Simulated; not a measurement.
# Calculations on GeH$_{4}$O

## 1. Relaxation

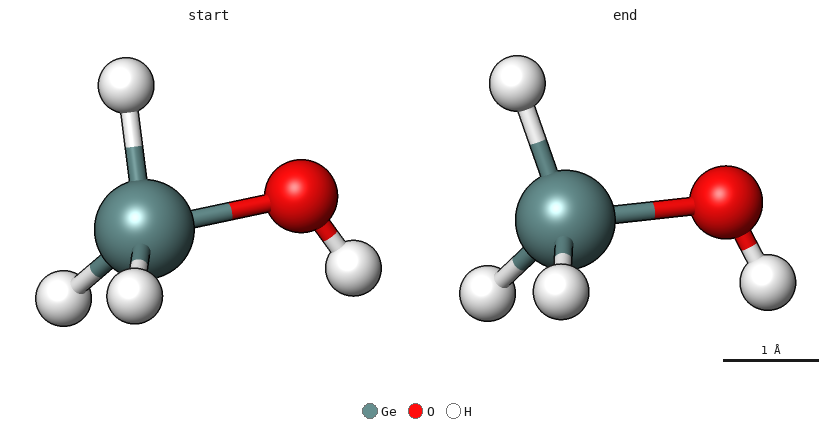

The structure of GeH4O before (left) and after (right) a relaxation, at one scale.

The picture is a ball-and-stick view, seen from a free direction.

The run was meant to prepare an end point of a later path (reaction) calculation, from a guessed geometry; whether the relaxed structure still is that end point isn't judged here.

These are results of RKS PBE0-D4/def2-mTZVP, not measurements.

Input file:
```yaml
crystal:
  periodic: [false, false, false]
  atoms:
    - { symbol: Ge, position_ang: [0.214409, -0.009664, 0.014163] }
    - { symbol: O, position_ang: [0.718803, -0.096324, 1.707916] }
    - { symbol: H, position_ang: [0.018237, -0.197293, 2.360634] }
    - { symbol: H, position_ang: [1.705663, 0.034601, -0.314582] }
    - { symbol: H, position_ang: [-0.570224, 1.263105, -0.36374] }
    - { symbol: H, position_ang: [-0.513689, -1.275825, -0.47799] }
basis:
  gaussian: { orbitals: def2-mTZVP }
hamiltonian:
  xc: pbe0
  dispersion: d4
relax:
  f_tol: 0.03
  max_steps: 50
```

Run as
```bash
dft run input.yaml --threads 1 --pin off --max-ram 2048MiB --backend cpu --events-out ev --progress --plain --runs-dir out
```

> What changed between the two?

Over 5 geometry steps the energy falls by 23.7 kJ/mol. The largest force component goes from 1 to 0.0055 eV/Å. H4 moves most after the best rigid fit: 0.29 Å. By element the largest moves are H 0.29 Å, O 0.11 Å, Ge 0.11 Å. Some distances before and after: Ge1–O2 1.769 → 1.787 Å, Ge1–H4 1.528 → 1.532 Å. Bond angles that change, for instance: O2–Ge1–H4 85.9° → 104.2°, O2–Ge1–H5 114.8° → 110.2°, Ge1–O2–H3 116.5° → 112.9°. Cost: 13 s on 1 thread of Intel(R) Xeon(R) CPU @ 2.60GHz (Ice Lake) (shared host), peak memory 0.15 GiB.

## 2. Relaxation

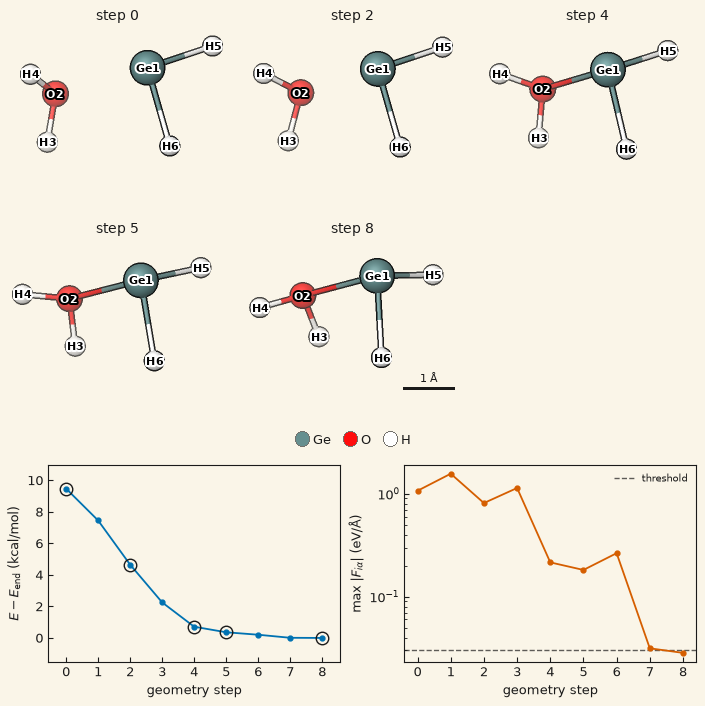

Frames of a relaxation of GeH$_{4}$O, marked on the history of the run. The picture is a ball-and-stick view, seen at a tilt.

The run was meant to prepare an end point of a later path (reaction) calculation, from a guessed geometry; whether the relaxed structure still is that end point isn't judged here.

Level of theory: RKS PBE0-D4/def2-mTZVP. (no spin polarisation; force threshold 0.03 eV/Å; at most 50 steps)

Describe the path.

Answer. The largest move after the best rigid fit is that of H3, 0.80 Å. By element the largest moves are H 0.80 Å, O 0.58 Å, Ge 0.20 Å. Some distances before and after: Ge1–O2 2.952 → 2.240 Å, O2–H4 0.983 → 0.966 Å, Ge1–H6 1.596 → 1.610 Å, Ge1–H5 1.590 → 1.598 Å. New bonds form, among them: Ge1–O2 (2.95 → 2.24 Å). The energy falls by 9.47 kcal/mol in 8 geometry steps. The largest force component goes from 1.1 to 0.028 eV/Å. From step 0 to 2: O2 moves most (0.28 Å), energy −4.82 kcal/mol. From step 2 to 4: H3 moves most (0.33 Å), energy −3.94 kcal/mol. From step 4 to 5: H4 moves most (0.20 Å), energy −0.35 kcal/mol. From step 5 to 8: H3 moves most (0.31 Å), energy −0.36 kcal/mol.

Limits of the set-up: the start holds two separate molecules, 2.8 Å apart at their closest, whose relative position is a soft coordinate.

## 3. Path

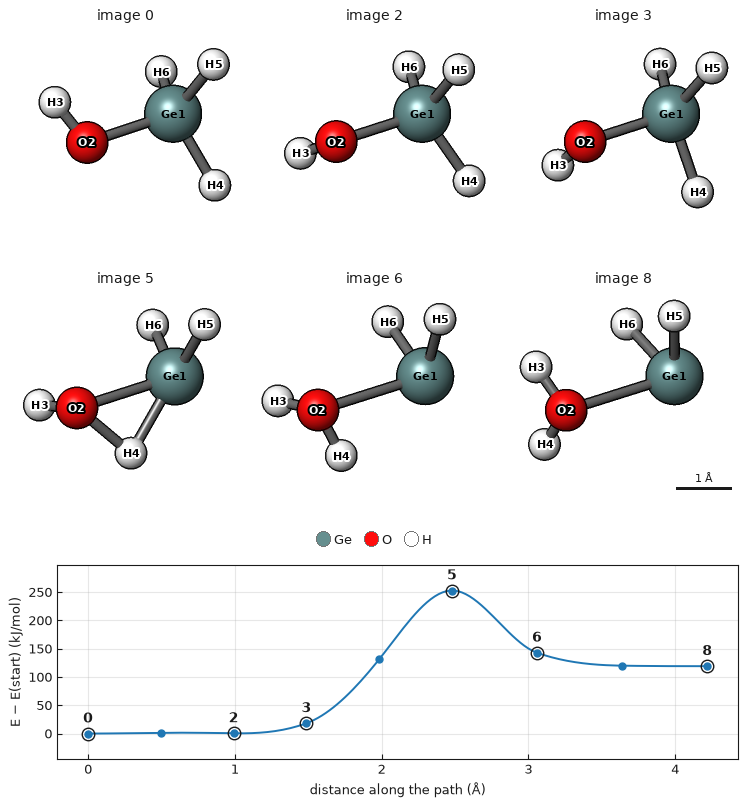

NEB run on GeH₄O. Images are numbered from 0 (start) to 8 (end). Style: ball-and-stick. Shown at a tilt.

Level of theory: RKS PBE0-D4/def2-mTZVP.

Input file:
```yaml
crystal:
  periodic: [false, false, false]
  atoms:
    - { symbol: Ge, position_ang: [0.316885, -0.018181, 0.051961] }
    - { symbol: O, position_ang: [0.660081, -0.11275, 1.803157] }
    - { symbol: H, position_ang: [-0.137537, -0.174232, 2.338501] }
    - { symbol: H, position_ang: [1.70179, 0.05409, -0.598891] }
    - { symbol: H, position_ang: [-0.514691, 1.242255, -0.260731] }
    - { symbol: H, position_ang: [-0.453329, -1.272583, -0.407596] }
basis:
  gaussian: { orbitals: def2-mTZVP }
hamiltonian:
  xc: pbe0
  dispersion: d4
neb:
  order_check: false
  images: 7
  f_tol: 0.05
  max_iterations: 60
  final_atoms:
    - { symbol: Ge, position_ang: [0.03599801, 0.2929649, -0.78846802] }
    - { symbol: O, position_ang: [1.05755192, 0.15977464, 1.20079458] }
    - { symbol: H, position_ang: [0.41745559, -0.2704207, 1.78315706] }
    - { symbol: H, position_ang: [1.78663486, -0.46745979, 1.11011544] }
    - { symbol: H, position_ang: [-1.08498593, 1.11366928, 0.00082108] }
    - { symbol: H, position_ang: [-0.63945545, -1.10992933, -0.38001914] }
  initial_path:
    images:
      - { positions_ang: [[0.316885, -0.018181, 0.051961], [0.660081, -0.11275, 1.803157], [-0.137537, -0.174232, 2.338501], [1.70179, 0.05409, -0.598891], [-0.514691, 1.242255, -0.260731], [-0.453329, -1.272583, -0.407596]] }
      - { positions_ang: [[0.23792745, -0.01338567, 0.03885366], [0.77367903, -0.08519542, 1.75853021], [-0.05216759, -0.20160337, 2.2437517], [1.70370941, 0.04031199, -0.35439654], [-0.56772398, 1.24849947, -0.32458652], [-0.52222532, -1.270028, -0.43575151]] }
      - { positions_ang: [[0.15896989, -0.00859033, 0.02574632], [0.88727706, -0.05764085, 1.71390343], [0.03320183, -0.22897473, 2.1490024], [1.70562881, 0.02653398, -0.10990209], [-0.62075695, 1.25474393, -0.38844204], [-0.59112164, -1.267473, -0.46390702]] }
      - { positions_ang: [[0.08001234, -0.003795, 0.01263898], [1.00087508, -0.03008627, 1.66927664], [0.11857124, -0.2563461, 2.0542531], [1.70754822, 0.01275597, 0.13459237], [-0.67378993, 1.2609884, -0.45229756], [-0.66001795, -1.264918, -0.49206253]] }
      - { positions_ang: [[0.00105479, 0.00100034, -0.00046837], [1.11447311, -0.0025317, 1.62464986], [0.20394065, -0.28371746, 1.9595038], [1.70946762, -0.00102204, 0.37908683], [-0.7268229, 1.26723287, -0.51615308], [-0.72891427, -1.262363, -0.52021804]] }
      - { positions_ang: [[0.00979059, 0.07399148, -0.19746828], [1.10024281, 0.03804489, 1.51868604], [0.25731939, -0.28039327, 1.91541712], [1.72875943, -0.11763148, 0.56184398], [-0.81636366, 1.22884197, -0.38690954], [-0.70654957, -1.22425459, -0.48516832]] }
      - { positions_ang: [[0.0185264, 0.14698262, -0.39446819], [1.08601252, 0.07862147, 1.41272222], [0.31069812, -0.27706908, 1.87133043], [1.74805124, -0.23424092, 0.74460113], [-0.90590441, 1.19045107, -0.257666], [-0.68418486, -1.18614617, -0.45011859]] }
      - { positions_ang: [[0.0272622, 0.21997376, -0.59146811], [1.07178222, 0.11919806, 1.3067584], [0.36407686, -0.27374489, 1.82724375], [1.76734305, -0.35085035, 0.92735828], [-0.99544517, 1.15206018, -0.12842246], [-0.66182016, -1.14803775, -0.41506886]] }
      - { positions_ang: [[0.03599801, 0.2929649, -0.78846802], [1.05755192, 0.15977464, 1.20079458], [0.41745559, -0.2704207, 1.78315706], [1.78663486, -0.46745979, 1.11011544], [-1.08498593, 1.11366928, 0.00082108], [-0.63945545, -1.10992933, -0.38001914]] }
```

Run as
```bash
dft run input.yaml --threads 1 --pin off --max-ram 2048MiB --backend cpu --events-out ev --progress --plain --runs-dir out
```

**Read off the barrier and say what moves.**

A hydrogen atom shifts from one atom to another. Breaking: Ge1–H4 (1.53 → 1.64 at the top → 2.69 Å). Forming: O2–H4 (2.62 → 1.38 at the top → 0.97 Å). The highest point, image 5, lies 252.9 kJ/mol above the start and 133.7 kJ/mol above the end; the end is at +119.1 kJ/mol relative to the start. The band converged in 11 iterations, with a climbing image at the top.
